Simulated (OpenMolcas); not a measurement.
# BLYP/6-31G run of C10H18 (decalin)

What is the vertical electron affinity of C10H18 (decalin) at BLYP/6-31G? 

The results are computed with OpenMolcas 26.06.

### Step 1. The molecule

The species is C10H18 (28 atoms), typed as a singlet with charge 0. SMILES: `C1CCC2CCCCC2C1`. Geometry: relaxed at GFN2-xTB.

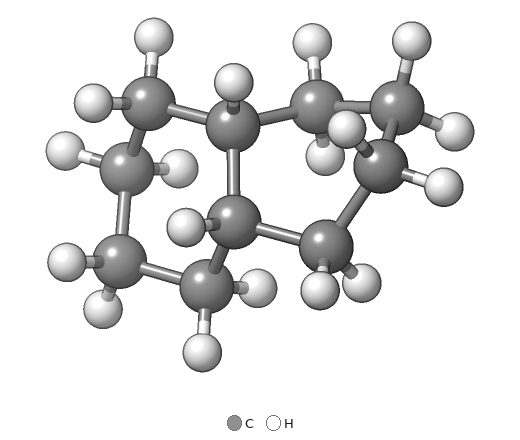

The structure, seen from a chosen angle (carbon grey, hydrogen white).

### Step 2. The energy at BLYP/6-31G

The input, job.input:

```
&GATEWAY
  BasLib=$CurrDir
  Coord
  28
  angstrom
  C        2.519460       0.028930       0.550670
  C        1.941520       1.441650       0.695400
  C        0.416410       1.454650       0.510810
  C       -0.166760       0.092090       0.882320
  C       -1.686770       0.099140       1.070650
  C       -2.455250       0.194870      -0.241290
  C       -2.060590      -0.965260      -1.146030
  C       -0.566070      -0.898910      -1.433340
  C        0.278070      -0.953410      -0.155520
  C        1.764220      -0.756080      -0.516410
  H        3.575970       0.092010       0.281940
  H        2.460210      -0.503270       1.501810
  H        2.199490       1.829740       1.682460
  H        2.400230       2.101530      -0.043250
  H        0.168550       1.687520      -0.524160
  H       -0.024510       2.234790       1.133680
  H        0.261110      -0.185400       1.852480
  H       -1.961910       0.927940       1.727380
  H       -1.977060      -0.828280       1.572170
  H       -2.230750       1.140650      -0.737930
  H       -3.528370       0.170580      -0.039860
  H       -2.619320      -0.922990      -2.083720
  H       -2.302210      -1.910210      -0.653560
  H       -0.357110       0.029980      -1.968730
  H       -0.271570      -1.725040      -2.084900
  H        0.143190      -1.943830       0.293950
  H        1.839290      -0.207170      -1.457710
  H        2.240540      -1.726220      -0.669290
  Basis=6-31G
  Group=NoSym

&SEWARD
  GridInput
  Grid=UltraFine
  End of Grid

&SCF
  KSDFT=BLYP
  PrOrbitals=0
```

The basis set 6-31G is read from a file made from the Basis Set Exchange's data (not shown).

Started as:

```
$ export MOLCAS_MEM=1860
$ pymolcas job.input > job.log
```

The log of the run:

```text
--- Start Module: gateway ---

                                              &GATEWAY

                       available to each process: 1.9 GB of memory, 1 thread

 Basis Set     1 Label: C.6-31G
 Basis set is read from library:.
 basistype.tbl is not found

 Basis Set     2 Label: H.6-31G
 Basis set is read from library:.
 basistype.tbl is not found

++    Symmetry information:
      ---------------------

                    Character Table for C1

                             E
                    a        1  x, y, xy, Rz, z, xz, Ry, yz, Rx, I
--

++    Basis set information:
      ----------------------

      Basis set label: C.6-31G.........

      Electronic valence basis set:
      ------------------
      Associated Effective Charge   6.000000 au
      Associated Actual Charge      6.000000 au
      Nuclear Model: Point charge

[... 110 lines left out ...]
      Nuclear repulsion energy =  587.64842610
[... 65 lines left out ...]
++ Convergence information
                                   BLYP       iterations: Energy and convergence statistics
[... 16 lines left out ...]
       Convergence after  12 Iterations
[... 3 lines left out ...]
 *                                             SCF/KS-DFT Program, Final results                                             *
 *                                                       Final Results                                                       *
[... 34 lines left out ...]
      N-E      0.1010  0.0871  0.1054  0.1014

      Total electronic charge=   78.000000

      Total            charge=   -0.000000
--

++    Molecular properties:
      ---------------------

      Charge (e):
                      =   -0.0000
      Dipole Moment (debye):
      Origin of the operator (angstrom)=   -0.0013   -0.0209    0.0173
                   X=  7.2111E-02               Y= -4.4446E-02               Z=  3.0970E-02           Total=  9.0192E-02
      Quadrupole Moment (debye*angstrom):
      Origin of the operator (angstrom)=   -0.0013   -0.0209    0.0173
                  XX= -6.5856E+01              XY= -4.1300E-02              XZ= -8.1975E-02              YY= -6.4972E+01
                  YZ= -3.8305E-01              ZZ= -6.4993E+01
      In traceless form (debye*angstrom)
                  XX= -8.7294E-01              XY= -6.1950E-02              XZ= -1.2296E-01              YY=  4.5262E-01
                  YZ= -5.7457E-01              ZZ=  4.2032E-01
--

--- Stop Module: scf /rc=_RC_ALL_IS_WELL_ ---
--- Module scf spent 1 minute 33 seconds ---

.##################.
.# Happy landing! #.
.##################.

    Timing: Wall=103.41 User=91.38 System=10.90
```

Wall time 1.7 min (1 thread of Arm Neoverse V1, shared host); peak memory 0.85 GiB.

### Step 3. The doublet anion, same level

The input, job.input:

```
&GATEWAY
 BasLib
 $CurrDir
 Coord
 28
 angstrom
 C        2.519460       0.028930       0.550670
 C        1.941520       1.441650       0.695400
 C        0.416410       1.454650       0.510810
 C       -0.166760       0.092090       0.882320
 C       -1.686770       0.099140       1.070650
 C       -2.455250       0.194870      -0.241290
 C       -2.060590      -0.965260      -1.146030
 C       -0.566070      -0.898910      -1.433340
 C        0.278070      -0.953410      -0.155520
 C        1.764220      -0.756080      -0.516410
 H        3.575970       0.092010       0.281940
 H        2.460210      -0.503270       1.501810
 H        2.199490       1.829740       1.682460
 H        2.400230       2.101530      -0.043250
 H        0.168550       1.687520      -0.524160
 H       -0.024510       2.234790       1.133680
 H        0.261110      -0.185400       1.852480
 H       -1.961910       0.927940       1.727380
 H       -1.977060      -0.828280       1.572170
 H       -2.230750       1.140650      -0.737930
 H       -3.528370       0.170580      -0.039860
 H       -2.619320      -0.922990      -2.083720
 H       -2.302210      -1.910210      -0.653560
 H       -0.357110       0.029980      -1.968730
 H       -0.271570      -1.725040      -2.084900
 H        0.143190      -1.943830       0.293950
 H        1.839290      -0.207170      -1.457710
 H        2.240540      -1.726220      -0.669290
 Basis
 6-31G
 Group
 NoSym

&SEWARD
 GridInput
 Grid=UltraFine
 End of Grid

&SCF
 UHF
 Charge
 -1
 Spin
 2
 KSDFT
 BLYP
 PrOrbitals
 0
```

The basis set 6-31G is read from a file made from the Basis Set Exchange's data (not shown).

Started as:

```
$ export MOLCAS_MEM=1860
$ pymolcas job.input > job.log
```

The log of the run:

```text
--- Start Module: gateway ---

                                              &GATEWAY

                       available to each process: 1.9 GB of memory, 1 thread

 Basis Set     1 Label: C.6-31G
 Basis set is read from library:.
 basistype.tbl is not found

 Basis Set     2 Label: H.6-31G
 Basis set is read from library:.
 basistype.tbl is not found

++    Symmetry information:
      ---------------------

                    Character Table for C1

                             E
                    a        1  x, y, xy, Rz, z, xz, Ry, yz, Rx, I
--

++    Basis set information:
      ----------------------

      Basis set label: C.6-31G.........

      Electronic valence basis set:
      ------------------
      Associated Effective Charge   6.000000 au
      Associated Actual Charge      6.000000 au
      Nuclear Model: Point charge

[... 107 lines left out ...]
      Nuclear repulsion energy =  587.64842610
[... 66 lines left out ...]
++ Convergence information
                               UHF BLYP       iterations: Energy and convergence statistics
[... 25 lines left out ...]
       Convergence after  21 Iterations
[... 3 lines left out ...]
 *                                             SCF/KS-DFT Program, Final results                                             *
 *                                                       Final Results                                                       *
[... 65 lines left out ...]
      Title: Natural orbitals
[... 74 lines left out ...]
++    Molecular properties:
      ---------------------

      Charge (e):
                      =   -1.0000
      Dipole Moment (debye):
      Origin of the operator (angstrom)=   -0.0013   -0.0209    0.0173
                   X= -3.1688E-01               Y=  1.3454E-01               Z= -5.8474E-01           Total=  6.7856E-01
      Center of Charge (angstrom)
                     X=    0.06471870               Y=   -0.04888365               Z=    0.13902849
      Quadrupole Moment (debye*angstrom):
      Origin of the operator (angstrom)=   -0.0013   -0.0209    0.0173
                  XX= -9.2959E+01              XY= -1.7332E+00              XZ= -2.6674E+00              YY= -8.0834E+01
                  YZ= -4.6817E+00              ZZ= -8.0037E+01
      In traceless form (debye*angstrom)
                  XX= -1.2523E+01              XY= -2.5998E+00              XZ= -4.0010E+00              YY=  5.6638E+00
                  YZ= -7.0226E+00              ZZ=  6.8595E+00
--

--- Stop Module: scf /rc=_RC_ALL_IS_WELL_ ---
--- Module scf spent 4 minutes 7 seconds ---

.##################.
.# Happy landing! #.
.##################.

    Timing: Wall=256.19 User=238.55 System=17.20
```

Wall time 4.3 min (1 thread of Arm Neoverse V1, shared host); peak memory 0.85 GiB.

### Step 4. Outcome

Level: BLYP/6-31G.

| quantity | value |
| --- | --- |
| singlet C10H18: total energy | -391.55658 Eh |
| singlet C10H18: dipole moment | 0.09 D |
| singlet C10H18: HOMO energy | -6.23 eV |
| singlet C10H18: LUMO energy | 1.58 eV |
| singlet C10H18: HOMO–LUMO gap | 7.81 eV |
| doublet anion: total energy | -391.42653 Eh |
| doublet anion: HOMO energy (highest over α and β) | 5.48 eV |
| doublet anion: LUMO energy (lowest over α and β) | 5.68 eV |
| doublet anion: ⟨S²⟩ | 0.750 |
| vertical electron affinity (to the doublet anion) | -3.539 eV |

**Reading.** The anion lies 3.54 eV (82 kcal/mol) above the neutral: the electron isn't bound at this level, and such a value depends on the basis. Without diffuse functions anions come out too high. The HOMO of this anion lies above zero, so its frontier levels hang on the basis. Mulliken charges (doublet anion) run from -0.16 on C10 to +0.06 on H20; they depend strongly on the basis. The HOMO (doublet anion) lies at positive energy, 5.48 eV, as semi-local functionals often give for anions: either the electron is unbound or self-interaction and a compact basis push the level up; values depend on the basis.
